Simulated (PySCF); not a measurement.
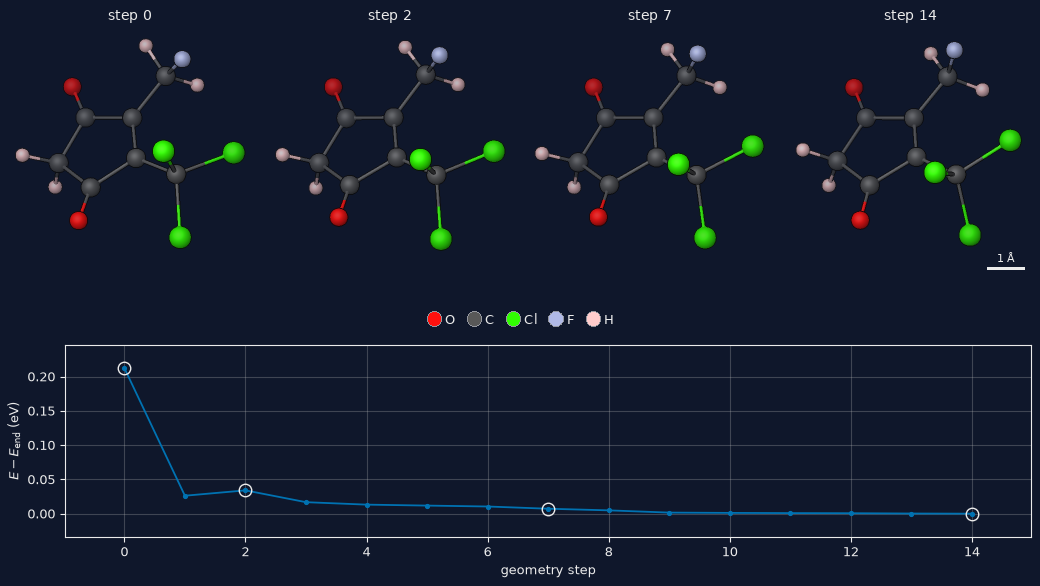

Frames of a relaxation of C$_{7}$H$_{4}$Cl$_{3}$FO$_{2}$, marked on the history of the run. The picture is a ball-and-stick view, seen at a tilt.

The start comes from GFN2-xTB. Its atoms were then displaced at random by about 0.01 Å.

Level of theory: PySCF 2.14.0, density-fitted response routines, PBE0-D3(BJ)/def2-SVP geometry optimisation, gas phase. 

**What happens along the run?**

A Cl atom moves most after the best rigid fit: 0.64 Å. By element the largest moves are Cl 0.64 Å, H 0.49 Å, F 0.36 Å, C 0.14 Å, O 0.09 Å. Some distances before and after: C–C 1.566 → 1.511 Å, C–O 1.168 → 1.204 Å, C–F 1.340 → 1.368 Å, C–Cl 1.759 → 1.784 Å. Among the angles between lasting bonds that change: O–C–C 129.7° → 125.9°, C–C–Cl 111.5° → 107.9°, F–C–H 106.2° → 109.0°. Among other motions, torsion angles change about C–C by about 25°. Over 14 geometry steps the energy falls by 0.212 eV. From step 0 to 2: a Cl atom moves most (0.25 Å), energy −0.178 eV. From step 2 to 7: Cl atoms move most (0.18 Å), energy −0.027 eV. From step 7 to 14: a Cl atom moves most (0.28 Å), energy −0.007 eV.

| step | E − E(0), eV |
| --- | --- |
| 0 | 0.0000 |
| 1 | -0.1862 |
| 2 | -0.1784 |
| 3 | -0.1956 |
| 4 | -0.1992 |
| 5 | -0.2006 |
| 6 | -0.2019 |
| 7 | -0.2052 |
| 8 | -0.2075 |
| 9 | -0.2108 |
| 10 | -0.2113 |
| 11 | -0.2115 |
| 12 | -0.2117 |
| 13 | -0.2122 |
| 14 | -0.2124 |

Timing: the PBE0-D3(BJ)/def2-SVP geometry optimisation behind this (17 atoms in its input) took 6.6 min on 2 threads of Intel Xeon Platinum 8488C, with a peak memory of 1.3 GiB. The host was shared with other jobs.
